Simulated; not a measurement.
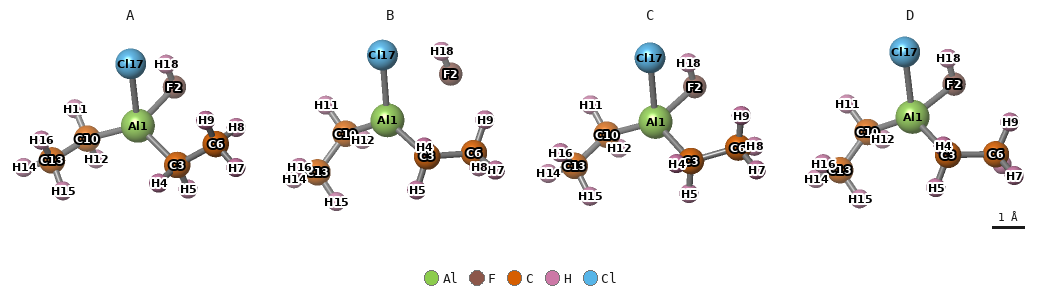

4 geometries from one relaxation of C4H11AlClF, in shuffled order. Style: ball-and-stick. Shown at a tilt.

The run was meant to prepare an end point of a later path (reaction) calculation, from a guessed geometry; whether the relaxed structure still is that end point isn't judged here.

These are results of an electronic-structure code, RKS PBE-D4/6-31G*, not measurements. Settings: no spin polarisation; force threshold 0.03 eV/Å; at most 50 steps.

**Order the frames from highest to lowest energy.**

B, D, C, A. They are steps 0, 5, 14, 29, at +0.486 eV, +0.061 eV, +0.029 eV relative to the last. Over 27 accepted moves (29 points after the start) the energy falls by 0.486 eV. Largest force component: 0.7 eV/Å at the start, 0.02 eV/Å at the end. The line search rejected the trial steps at points 22, 28 of the run, counted from 0. The forces were under the threshold at step 8 (counted from 0), but the run went on from there. H5 moves most after the best rigid fit: 1.64 Å. Largest moves by element: H 1.64 Å, C 0.75 Å, F 0.68 Å, Al 0.63 Å, Cl 0.43 Å. Near-neighbour distances that change, for instance: Al1–F2 2.877 → 2.020 Å, Al1–H18 2.920 → 2.185 Å, Cl17–H18 2.567 → 1.950 Å, F2–H18 0.940 → 1.012 Å. New bonds form, among them: Al1–F2 (2.88 → 2.02 Å). Bond angles that change, for instance: C10–Al1–Cl17 114.5° → 111.7°, C3–Al1–C10 131.7° → 129.2°. Among other motions, groups turn about Al1–C3 by about 60°, Al1–C10 by about 25°. The run took 70 s on 4 threads of Arm Neoverse V1 (shared host), peak memory 0.21 GiB.

Limits of the set-up: the start holds two separate molecules, 2.6 Å apart at their closest, whose relative position is a soft coordinate.
